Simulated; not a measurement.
# NbC/BP/NbC, plane by plane

A film of BP between NbC on both sides, with empty space beyond the electrodes. The atoms were relaxed with PBE.

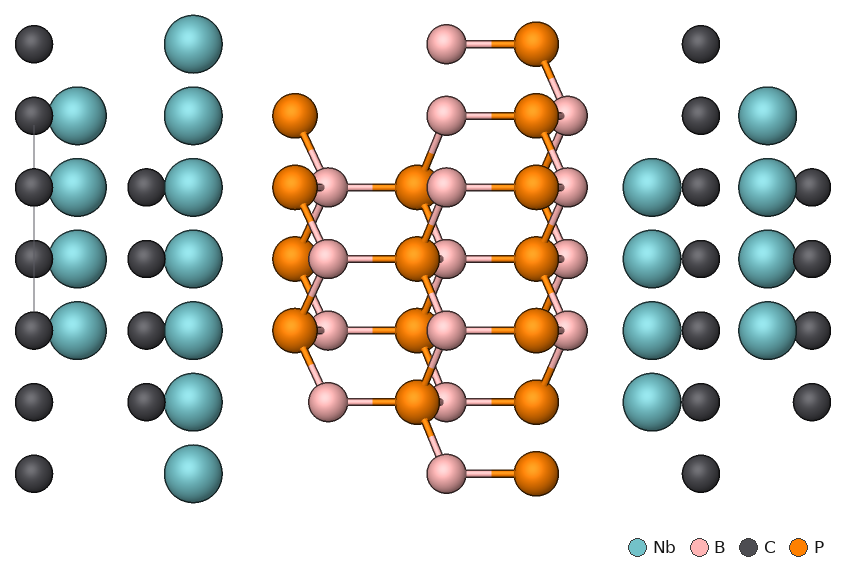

BP has the zinc-blende structure here. Left to right the picture shows four planes of NbC, six planes that each hold B or P, and four planes of NbC. From its first to its last plane the BP film measures 6.06 Å. Next to it the electrodes' nearest planes stand 2.26 Å away on the left and 1.87 Å on the right. To share one net in the plane, the materials are stretched (+) or compressed (−) along the interface: BP by −1.1 %.

| plane | atoms | distance to the next (Å) |
| --- | --- | --- |
| 1 | 1 C | 0.96 |
| 2 | 1 Nb | 1.54 |
| 3 | 1 C | 1.04 |
| 4 | 1 Nb | 2.26 |
| 5 | 1 P | 0.74 |
| 6 | 1 B | 1.98 |
| 7 | 1 P | 0.65 |
| 8 | 1 B | 2.00 |
| 9 | 1 P | 0.70 |
| 10 | 1 B | 1.87 |
| 11 | 1 Nb | 1.09 |
| 12 | 1 C | 1.48 |
| 13 | 1 Nb | 0.98 |
| 14 | 1 C |  |

Measured cost: 34 s on 4 threads of Arm Neoverse N1, shared host (relaxation of atoms, PBE, Nb4B3P3C4, 14 atoms, k-mesh 8×8×1, cutoff 420 eV).
